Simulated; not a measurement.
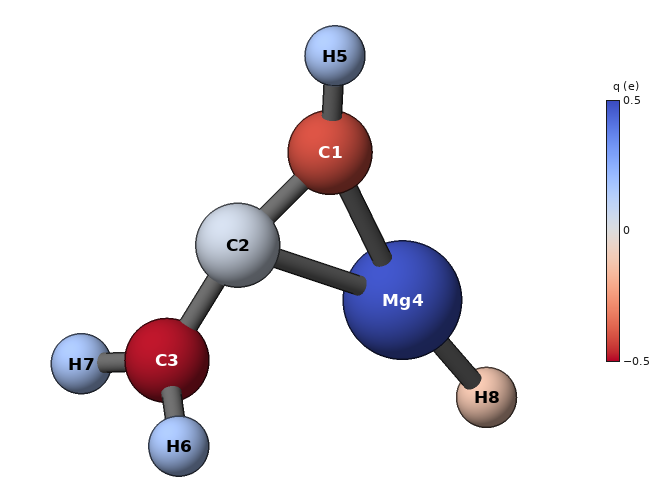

Atoms are coloured by their Mulliken charges. The computed structure is the end point of a PBE0-D4/def2-TZVP optimisation. No frequency run is at hand to confirm it as a minimum. Level of theory: RKS PBE0-D4/def2-TZVP.

Which atom carries the highest charge (most positive or least negative)?

Mg4 (0.48 e).

And the lowest?

C3 (−0.48 e).

Give the Mulliken charges atom by atom.

| atom | value (e) |
| --- | --- |
| C1 | −0.40 |
| C2 | 0.05 |
| C3 | −0.48 |
| Mg4 | 0.48 |
| H5 | 0.15 |
| H6 | 0.16 |
| H7 | 0.16 |
| H8 | −0.12 |

Mulliken values depend strongly on the basis set and can even reverse the polarity of a bond.

The PBE0-D4/def2-TZVP relaxation behind this (8 atoms in its input) took 45 s of wall time on 2 threads of AMD EPYC 9B14. The host was shared, so the time is rough. The program was a development build.
